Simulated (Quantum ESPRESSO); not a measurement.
# Complex bands of BaTiO3, cubic perovskite type, lattice constant set to 4.088 Å, part 2 of 3

How good a tunnel barrier is BaTiO3, cubic perovskite type, lattice constant set to 4.088 Å?

Quantum ESPRESSO 7.5; plane-wave DFT, LDA, PseudoDojo norm-conserving pseudopotentials.

So far. Step 2 (Ground state): The run needed 17 iterations to bring the estimated error under 1e-09 Ry.

## Step 3: Complex band structure

Level of this step: complex band structure by pwcond; plane-wave DFT, LDA, PseudoDojo norm-conserving pseudopotentials (Quantum ESPRESSO).

ikind = 0 solves one period of the crystal for all kz, real and complex, at each energy and k across. ewind and epsproj trim the two-dimensional plane-wave basis; nz1 sets the subslabs.

cbs.in

```
&inputcond
  outdir = './out'
  prefixl = 'scf'
  band_file = 'cbs'
  ikind = 0
  ewind = 4.0
  epsproj = 1e-05
  nz1 = 7
  energy0 = 4.93
  denergy = -0.17
/
4
  0.00000000 0.00000000 1.00000000
  0.50000000 0.00000000 1.00000000
  0.50000000 0.50000000 1.00000000
  0.25000000 0.00000000 1.00000000
42
```

Started as:

```sh
$ OMP_NUM_THREADS=1 mpirun -n 2 pwcond.x -in cbs.in > cbs.out
```

The program printed:

```text
[banner, memory and clock lines left out]
Program PWCOND v.7.5 starts

          URL

     ./out/scf.save/

     IMPORTANT: XC functional enforced from input :
     Exchange-correlation= PW
                           (   1   4   0   0   0   0   0)
     Any further DFT definition will be discarded
     Please, verify this is what you really want

     Check: negative core charge=   -0.000002
     Reading collected, re-writing distributed wavefunctions

===== INPUT FILE containing the left lead =====

     GEOMETRY:

     lattice parameter (alat)  =       7.7252  a.u.
     the volume                =     461.0301 (a.u.)^3
     the cross section         =      59.6787 (a.u.)^2
     l of the unit cell        =       1.0000 (alat)
     number of atoms/cell      =            5
     number of atomic types    =            3

     crystal axes: (cart. coord. in units of alat)
               a(1) = (  1.0000  0.0000  0.0000 )
               a(2) = (  0.0000  1.0000  0.0000 )
               a(3) = (  0.0000  0.0000  1.0000 )

   Cartesian axes

     site n.     atom                  positions (alat units)
          1        Ba     tau(  1)=(  0.0000  0.0000  1.0000  )
          2        O      tau(  2)=(  0.5000  0.5000  1.0000  )
          3        Ti     tau(  3)=(  0.5000  0.5000  0.5000  )
          4        O      tau(  4)=(  0.5000  0.0000  0.5000  )
          5        O      tau(  5)=(  0.0000  0.5000  0.5000  )

     nr1s                      =           45
     nr2s                      =           45
     nr3s                      =           45
     nr1sx                     =           45
     nr2sx                     =           45
     nr3sx                     =           45
     nr1                       =           45
     nr2                       =           45
     nr3                       =           45
     nr1x                      =           45
     nr2x                      =           45
     nr3x                      =           45

 _______________________________
  Radii of nonlocal spheres:

     type       ibeta     ang. mom.          radius (alat units)
       Ba         1         0                    0.2731
       Ba         2         0                    0.2770
       Ba         3         1                    0.2459
       Ba         4         1                    0.2498
       Ba         5         2                    0.2796
       Ba         6         2                    0.2835
       O          1         0                    0.1735
       O          2         0                    0.1748
       O          3         1                    0.1864
       O          4         1                    0.1877
       O          5         2                    0.1760
       Ti         1         0                    0.1722
       Ti         2         0                    0.1748
       Ti         3         1                    0.1670
       Ti         4         1                    0.1709
       Ti         5         2                    0.2136
       Ti         6         2                    0.2162
----- General information -----

----- Complex band structure calculation -----

     nrx                       =           45
     nry                       =           45
     nz1                       =            7

     energy0               =         4.9E+00
     denergy               =        -1.7E-01
     nenergy               =         42
     ecut2d                =         7.6E+01
     ewind                 =         4.0E+00
     epsproj               =         1.0E-05

     number of k_|| points=    4
                       cryst. coord.
        k(    1) = (   0.0000000   0.0000000), wk =   0.2500000
        k(    2) = (   0.5000000   0.0000000), wk =   0.2500000
        k(    3) = (   0.5000000   0.5000000), wk =   0.2500000
        k(    4) = (   0.2500000   0.0000000), wk =   0.2500000
----- Information about left lead -----

     nocros                   =           31
     noins                    =           44
     norb                     =          106
     norbf                    =          106
     nrz                      =           45

      iorb      type   ibeta   ang. mom.   m       position (alat)
        1        1       1        0        1   taunew(   1)=(  0.0000  0.0000  0.0000)
        2        1       2        0        1   taunew(   2)=(  0.0000  0.0000  0.0000)
        3        1       3        1        1   taunew(   3)=(  0.0000  0.0000  0.0000)
        4        1       3        1        2   taunew(   4)=(  0.0000  0.0000  0.0000)
        5        1       3        1        3   taunew(   5)=(  0.0000  0.0000  0.0000)
        6        1       4        1        1   taunew(   6)=(  0.0000  0.0000  0.0000)
        7        1       4        1        2   taunew(   7)=(  0.0000  0.0000  0.0000)
        8        1       4        1        3   taunew(   8)=(  0.0000  0.0000  0.0000)
        9        1       5        2        1   taunew(   9)=(  0.0000  0.0000  0.0000)
       10        1       5        2        2   taunew(  10)=(  0.0000  0.0000  0.0000)
       11        1       5        2        3   taunew(  11)=(  0.0000  0.0000  0.0000)
       12        1       5        2        4   taunew(  12)=(  0.0000  0.0000  0.0000)
       13        1       5        2        5   taunew(  13)=(  0.0000  0.0000  0.0000)
       14        1       6        2        1   taunew(  14)=(  0.0000  0.0000  0.0000)
       15        1       6        2        2   taunew(  15)=(  0.0000  0.0000  0.0000)
       16        1       6        2        3   taunew(  16)=(  0.0000  0.0000  0.0000)
       17        1       6        2        4   taunew(  17)=(  0.0000  0.0000  0.0000)
       18        1       6        2        5   taunew(  18)=(  0.0000  0.0000  0.0000)
       19        2       1        0        1   taunew(  19)=(  0.5000  0.5000  0.0000)
       20        2       2        0        1   taunew(  20)=(  0.5000  0.5000  0.0000)
       21        2       3        1        1   taunew(  21)=(  0.5000  0.5000  0.0000)
       22        2       3        1        2   taunew(  22)=(  0.5000  0.5000  0.0000)
       23        2       3        1        3   taunew(  23)=(  0.5000  0.5000  0.0000)
       24        2       4        1        1   taunew(  24)=(  0.5000  0.5000  0.0000)
       25        2       4        1        2   taunew(  25)=(  0.5000  0.5000  0.0000)
       26        2       4        1        3   taunew(  26)=(  0.5000  0.5000  0.0000)
       27        2       5        2        1   taunew(  27)=(  0.5000  0.5000  0.0000)
       28        2       5        2        2   taunew(  28)=(  0.5000  0.5000  0.0000)
       29        2       5        2        3   taunew(  29)=(  0.5000  0.5000  0.0000)
[...]
35        3       3        1        2   taunew(  35)=(  0.5000  0.5000  0.5000)
       36        3       3        1        3   taunew(  36)=(  0.5000  0.5000  0.5000)
       37        3       4        1        1   taunew(  37)=(  0.5000  0.5000  0.5000)
       38        3       4        1        2   taunew(  38)=(  0.5000  0.5000  0.5000)
       39        3       4        1        3   taunew(  39)=(  0.5000  0.5000  0.5000)
       40        3       5        2        1   taunew(  40)=(  0.5000  0.5000  0.5000)
       41        3       5        2        2   taunew(  41)=(  0.5000  0.5000  0.5000)
       42        3       5        2        3   taunew(  42)=(  0.5000  0.5000  0.5000)
       43        3       5        2        4   taunew(  43)=(  0.5000  0.5000  0.5000)
       44        3       5        2        5   taunew(  44)=(  0.5000  0.5000  0.5000)
       45        3       6        2        1   taunew(  45)=(  0.5000  0.5000  0.5000)
       46        3       6        2        2   taunew(  46)=(  0.5000  0.5000  0.5000)
       47        3       6        2        3   taunew(  47)=(  0.5000  0.5000  0.5000)
       48        3       6        2        4   taunew(  48)=(  0.5000  0.5000  0.5000)
       49        3       6        2        5   taunew(  49)=(  0.5000  0.5000  0.5000)
       50        2       1        0        1   taunew(  50)=(  0.5000  0.0000  0.5000)
       51        2       2        0        1   taunew(  51)=(  0.5000  0.0000  0.5000)
       52        2       3        1        1   taunew(  52)=(  0.5000  0.0000  0.5000)
       53        2       3        1        2   taunew(  53)=(  0.5000  0.0000  0.5000)
       54        2       3        1        3   taunew(  54)=(  0.5000  0.0000  0.5000)
       55        2       4        1        1   taunew(  55)=(  0.5000  0.0000  0.5000)
       56        2       4        1        2   taunew(  56)=(  0.5000  0.0000  0.5000)
       57        2       4        1        3   taunew(  57)=(  0.5000  0.0000  0.5000)
       58        2       5        2        1   taunew(  58)=(  0.5000  0.0000  0.5000)
       59        2       5        2        2   taunew(  59)=(  0.5000  0.0000  0.5000)
       60        2       5        2        3   taunew(  60)=(  0.5000  0.0000  0.5000)
       61        2       5        2        4   taunew(  61)=(  0.5000  0.0000  0.5000)
       62        2       5        2        5   taunew(  62)=(  0.5000  0.0000  0.5000)
       63        2       1        0        1   taunew(  63)=(  0.0000  0.5000  0.5000)
       64        2       2        0        1   taunew(  64)=(  0.0000  0.5000  0.5000)
       65        2       3        1        1   taunew(  65)=(  0.0000  0.5000  0.5000)
       66        2       3        1        2   taunew(  66)=(  0.0000  0.5000  0.5000)
       67        2       3        1        3   taunew(  67)=(  0.0000  0.5000  0.5000)
       68        2       4        1        1   taunew(  68)=(  0.0000  0.5000  0.5000)
       69        2       4        1        2   taunew(  69)=(  0.0000  0.5000  0.5000)
       70        2       4        1        3   taunew(  70)=(  0.0000  0.5000  0.5000)
       71        2       5        2        1   taunew(  71)=(  0.0000  0.5000  0.5000)
       72        2       5        2        2   taunew(  72)=(  0.0000  0.5000  0.5000)
       73        2       5        2        3   taunew(  73)=(  0.0000  0.5000  0.5000)
       74        2       5        2        4   taunew(  74)=(  0.0000  0.5000  0.5000)
       75        2       5        2        5   taunew(  75)=(  0.0000  0.5000  0.5000)
       76        1       1        0        1   taunew(  76)=(  0.0000  0.0000  1.0000)
       77        1       2        0        1   taunew(  77)=(  0.0000  0.0000  1.0000)
       78        1       3        1        1   taunew(  78)=(  0.0000  0.0000  1.0000)
       79        1       3        1        2   taunew(  79)=(  0.0000  0.0000  1.0000)
       80        1       3        1        3   taunew(  80)=(  0.0000  0.0000  1.0000)
       81        1       4        1        1   taunew(  81)=(  0.0000  0.0000  1.0000)
       82        1       4        1        2   taunew(  82)=(  0.0000  0.0000  1.0000)
       83        1       4        1        3   taunew(  83)=(  0.0000  0.0000  1.0000)
       84        1       5        2        1   taunew(  84)=(  0.0000  0.0000  1.0000)
       85        1       5        2        2   taunew(  85)=(  0.0000  0.0000  1.0000)
       86        1       5        2        3   taunew(  86)=(  0.0000  0.0000  1.0000)
       87        1       5        2        4   taunew(  87)=(  0.0000  0.0000  1.0000)
       88        1       5        2        5   taunew(  88)=(  0.0000  0.0000  1.0000)
       89        1       6        2        1   taunew(  89)=(  0.0000  0.0000  1.0000)
       90        1       6        2        2   taunew(  90)=(  0.0000  0.0000  1.0000)
       91        1       6        2        3   taunew(  91)=(  0.0000  0.0000  1.0000)
       92        1       6        2        4   taunew(  92)=(  0.0000  0.0000  1.0000)
       93        1       6        2        5   taunew(  93)=(  0.0000  0.0000  1.0000)
       94        2       1        0        1   taunew(  94)=(  0.5000  0.5000  1.0000)
       95        2       2        0        1   taunew(  95)=(  0.5000  0.5000  1.0000)
       96        2       3        1        1   taunew(  96)=(  0.5000  0.5000  1.0000)
       97        2       3        1        2   taunew(  97)=(  0.5000  0.5000  1.0000)
       98        2       3        1        3   taunew(  98)=(  0.5000  0.5000  1.0000)
       99        2       4        1        1   taunew(  99)=(  0.5000  0.5000  1.0000)
      100        2       4        1        2   taunew( 100)=(  0.5000  0.5000  1.0000)
      101        2       4        1        3   taunew( 101)=(  0.5000  0.5000  1.0000)
      102        2       5        2        1   taunew( 102)=(  0.5000  0.5000  1.0000)
      103        2       5        2        2   taunew( 103)=(  0.5000  0.5000  1.0000)
      104        2       5        2        3   taunew( 104)=(  0.5000  0.5000  1.0000)
      105        2       5        2        4   taunew( 105)=(  0.5000  0.5000  1.0000)
      106        2       5        2        5   taunew( 106)=(  0.5000  0.5000  1.0000)
 ngper, shell number =          357          49
 ngper, n2d =          357         123
---  E-Ef =    4.9300000  k =    0.0000000   0.0000000
---  ie =          1  ik =          1
 Nchannels of the left tip =            3
 Right moving states:
   k1(2pi/a)   k2(2pi/a)   E-Ef (eV)
   0.0425795   0.0000000   4.9300000
   0.0432510   0.0000000   4.9300000
   0.2891245  -0.0000000   4.9300000
 Left moving states:
   k1(2pi/a)   k2(2pi/a)   E-Ef (eV)
  -0.0425795   0.0000000   4.9300000
  -0.0432510   0.0000000   4.9300000
  -0.2891245  -0.0000000   4.9300000

---  E-Ef =    4.7600000  k =    0.0000000   0.0000000
---  ie =          2  ik =          1
 Nchannels of the left tip =            1
 Right moving states:
   k1(2pi/a)   k2(2pi/a)   E-Ef (eV)
   0.2553106  -0.0000000   4.7600000
 Left moving states:
   k1(2pi/a)   k2(2pi/a)   E-Ef (eV)
  -0.2553106  -0.0000000   4.7600000
[... further energies and points left out ...]
---  E-Ef =   -1.8700000  k =    0.2500000   0.0000000
---  ie =         41  ik =          4
 Nchannels of the left tip =            2
 Right moving states:
   k1(2pi/a)   k2(2pi/a)   E-Ef (eV)
  -0.1016902   0.0000000  -1.8700000
  -0.2566396   0.0000000  -1.8700000
 Left moving states:
   k1(2pi/a)   k2(2pi/a)   E-Ef (eV)
   0.1016902   0.0000000  -1.8700000
   0.2566396   0.0000000  -1.8700000

---  E-Ef =   -2.0400000  k =    0.2500000   0.0000000
---  ie =         42  ik =          4
 Nchannels of the left tip =            2
 Right moving states:
   k1(2pi/a)   k2(2pi/a)   E-Ef (eV)
  -0.1392887   0.0000000  -2.0400000
  -0.3406526   0.0000000  -2.0400000
 Left moving states:
   k1(2pi/a)   k2(2pi/a)   E-Ef (eV)
   0.1392887   0.0000000  -2.0400000
   0.3406526   0.0000000  -2.0400000

Note: The following floating-point exceptions are signalling: IEEE_UNDERFLOW_FLAG IEEE_DENORMAL
Note: The following floating-point exceptions are signalling: IEEE_UNDERFLOW_FLAG IEEE_DENORMAL
```

The job ended after 3.5 min (2 MPI ranks of Intel Xeon Platinum 8488C (Sapphire Rapids), shared host; peak memory 0.16 GiB; 7 min of CPU time).

This step gave:

| Quantity | Value |
| --- | --- |
| peak of the smallest κ at the zone centre | 0.23 Å⁻¹ |
| energy of the peak at the zone centre | 0.85 eV |
| peak of the smallest κ at (1/2, 0) | 0.272 Å⁻¹ |
| peak of the smallest κ at (1/2, 1/2) | 0.328 Å⁻¹ |
| peak of the smallest κ at (1/4, 0) | 0.259 Å⁻¹ |

K across = (0, 0) in the cell's reciprocal vectors; values within 0.0025 1/Å of each other count once, columns are sorted by size at each energy, a dash where no further value was kept. Table of Im kz of the slowest decaying states by energy, zero at the highest filled level of the SCF mesh:

| energy (eV) | decay 1 (Å⁻¹) | decay 2 (Å⁻¹) | decay 3 (Å⁻¹) |
| --- | --- | --- | --- |
| -2.04 | 0.176 | 0.197 | 0.323 |
| -1.53 | 0.316 | 0.843 | 0.964 |
| -1.02 | 0.386 | 0.53 | 0.817 |
| -0.51 | 0.237 | 0.311 | 0.433 |
| 0.00 | 0.116 | 0.126 | 0.348 |
| 0.17 | 0.157 | 0.208 | 0.395 |
| 0.68 | 0.222 | 0.24 | 0.449 |
| 1.19 | 0.189 | 0.251 | 0.463 |
| 1.70 | 0.259 | 0.463 | 0.488 |
| 2.21 | 0.251 | 0.452 | 0.473 |
| 2.72 | 0.223 | 0.43 | 0.447 |
| 3.40 | 0.128 | 0.179 | 0.381 |
| 3.91 | 0.324 | 0.33 | 0.489 |
| 4.42 | 0.236 | 0.42 | 0.442 |
| 4.93 | 0.388 | 0.482 | 0.598 |

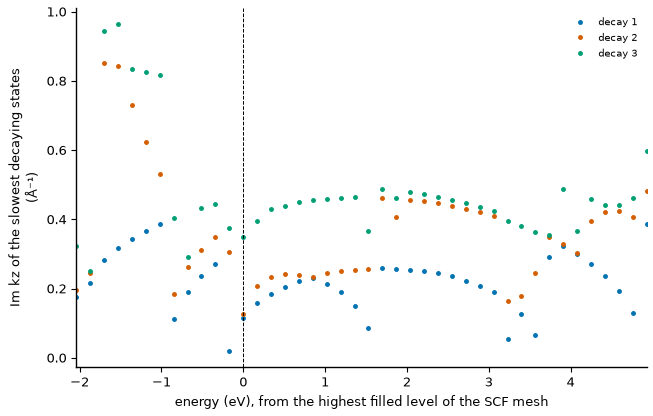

Im kz of the slowest decaying states, plotted against energy.

K across = (0, 0) in the cell's reciprocal vectors. Table of Re kz of states that move upwards by energy, zero at the highest filled level of the SCF mesh:

| energy (eV) | channel 1 (Å⁻¹) | channel 2 (Å⁻¹) | channel 3 (Å⁻¹) | channel 4 (Å⁻¹) |
| --- | --- | --- | --- | --- |
| -2.040 | - | - | - | - |
| -1.530 | -0.494 | -0.476 | -0.426 | -0.426 |
| -1.020 | -0.327 | -0.129 | -0.129 | -0.0904 |
| -0.510 | -0.619 | -0.619 | -0.181 | - |
| 0.000 | - | - | - | - |
| 0.510 | - | - | - | - |
| 1.020 | - | - | - | - |
| 1.530 | - | - | - | - |
| 2.040 | 0.239 | 0.239 | - | - |
| 2.550 | 0.400 | 0.400 | - | - |
| 3.060 | 0.601 | 0.601 | - | - |
| 3.570 | - | - | - | - |
| 4.080 | 0.209 | - | - | - |
| 4.420 | 0.299 | - | - | - |

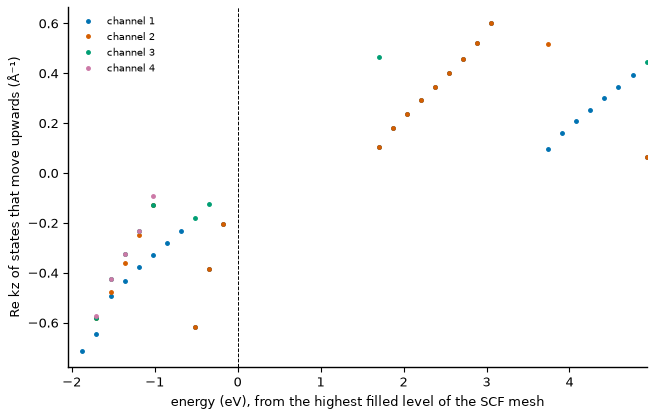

Re kz of states that move upwards, plotted against energy.

K across = (1/2, 0) in the cell's reciprocal vectors; values within 0.0025 1/Å of each other count once, columns are sorted by size at each energy, a dash where no further value was kept. Im kz of the slowest decaying states against energy, zero at the highest filled level of the SCF mesh:

| energy (eV) | decay 1 (Å⁻¹) | decay 2 (Å⁻¹) | decay 3 (Å⁻¹) |
| --- | --- | --- | --- |
| -2.040 | 0.268 | 0.276 | 0.338 |
| -1.530 | 0.118 | 0.245 | 1.03 |
| -1.020 | 0.358 | 0.959 | 1.21 |
| -0.510 | 0.115 | 0.141 | 0.257 |
| 0.000 | 0.156 | 0.233 | 0.25 |
| 0.510 | 0.272 | 0.275 | 0.523 |
| 1.020 | 0.248 | 0.289 | 0.552 |
| 1.530 | 0.151 | 0.293 | 0.547 |
| 2.040 | 0.284 | 0.519 | 0.604 |
| 2.550 | 0.261 | 0.462 | 0.611 |
| 3.060 | 0.214 | 0.328 | 0.617 |
| 3.570 | 0.091 | 0.245 | 0.45 |
| 4.080 | 0.324 | 0.367 | 0.495 |
| 4.420 | 0.392 | 0.422 | 0.449 |

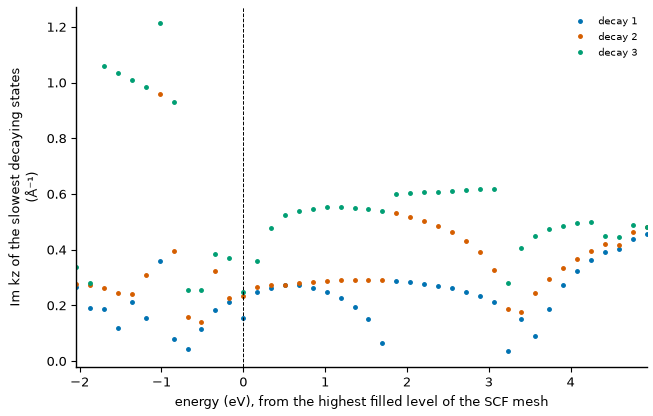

Im kz of the slowest decaying states, plotted against energy.

K across = (1/2, 1/2) in the cell's reciprocal vectors; values within 0.0025 1/Å of each other count once, columns are sorted by size at each energy, a dash where no further value was kept. Table of Im kz of the slowest decaying states by energy, zero at the highest filled level of the SCF mesh:

| energy (eV) | decay 1 (Å⁻¹) | decay 2 (Å⁻¹) | decay 3 (Å⁻¹) |
| --- | --- | --- | --- |
| -2.04 | 0.221 | 0.474 | 1.01 |
| -1.70 | 0.062 | 0.32 | 0.507 |
| -1.19 | 0.201 | 0.363 | 0.418 |
| -0.85 | 0.243 | 0.468 | 0.682 |
| -0.34 | 0.284 | 0.53 | 0.735 |
| 0.00 | 0.302 | 0.517 | 0.566 |
| 0.34 | 0.244 | 0.315 | 0.56 |
| 0.85 | 0.325 | 0.355 | 0.646 |
| 1.19 | 0.328 | 0.398 | 0.676 |
| 1.70 | 0.324 | 0.441 | 0.653 |
| 2.04 | 0.317 | 0.459 | 0.602 |
| 2.55 | 0.299 | 0.478 | 0.489 |
| 2.89 | 0.281 | 0.365 | 0.485 |
| 3.23 | 0.257 | 0.492 | 0.659 |
| 3.74 | 0.204 | 0.371 | 0.505 |
| 4.08 | 0.146 | 0.245 | 0.525 |
| 4.59 | 0.325 | 0.509 | 0.576 |
| 4.93 | 0.322 | 0.611 | 0.62 |

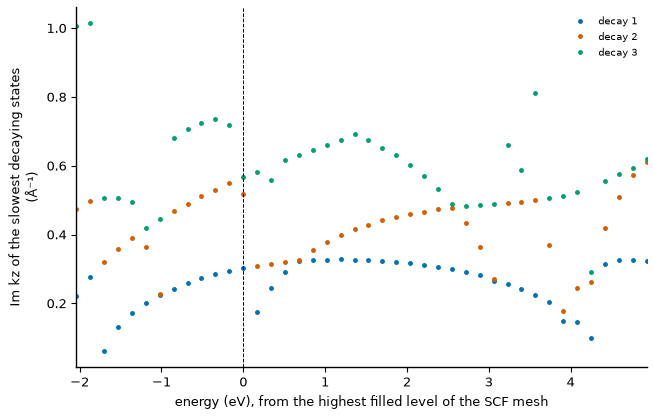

Im kz of the slowest decaying states, plotted against energy.

K across = (1/4, 0) in the cell's reciprocal vectors; values within 0.0025 1/Å of each other count once, columns are sorted by size at each energy, a dash where no further value was kept. Im kz of the slowest decaying states against energy, zero at the highest filled level of the SCF mesh:

| energy (eV) | decay 1 (Å⁻¹) | decay 2 (Å⁻¹) | decay 3 (Å⁻¹) |
| --- | --- | --- | --- |
| -2.04 | 0.266 | 0.379 | 0.57 |
| -1.53 | 0.236 | 0.271 | 0.414 |
| -1.02 | 0.088 | 0.252 | 0.275 |
| -0.51 | 0.182 | 0.351 | 0.395 |
| 0.00 | 0.211 | 0.219 | 0.38 |
| 0.17 | 0.231 | 0.243 | 0.417 |
| 0.68 | 0.256 | 0.269 | 0.442 |
| 1.19 | 0.209 | 0.285 | 0.439 |
| 1.70 | 0.289 | 0.408 | 0.581 |
| 2.21 | 0.294 | 0.325 | 0.597 |
| 2.72 | 0.229 | 0.418 | 0.574 |
| 3.40 | 0.116 | 0.146 | 0.18 |
| 3.91 | 0.304 | 0.334 | 0.428 |
| 4.42 | 0.381 | 0.422 | 0.466 |
| 4.93 | 0.336 | 0.406 | 0.468 |

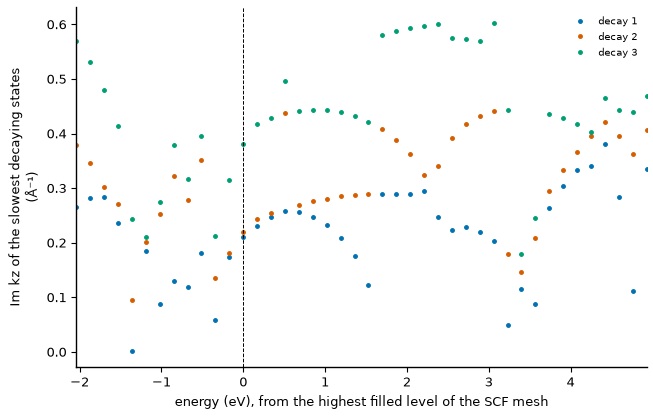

Im kz of the slowest decaying states against energy.

The program's own clock; routines nest. Time by routine:

| routine | wall time (s) | calls |
| --- | --- | --- |
| PWCOND | 209.4 | 1 |
| scatter_forw | 149.2 | 168 |
| compbs | 56.45 | 168 |
| compbs_2 | 53.03 | 168 |
| local | 3.37 | 4 |
| init | 0.36 | 1 |
| poten | 0.07 | 1 |

(Continued in part 3 of 3.)

[Logs are printed without paths, hosts, clocks, repeated set-up lines and the standing remarks that a program may print on its own settings, such as how far it seeks lower states.]

[Hosts, paths, dates, database ids (printed as entryN), source tags and the programs' standing remarks are cut or masked in the printed files.]

[Maps of the electrostatic potential energy from the unnamed code leave out the sawtooth potential of an applied field or a dipole correction, so their vacuum need not be flat; planar profiles and work functions include it.]
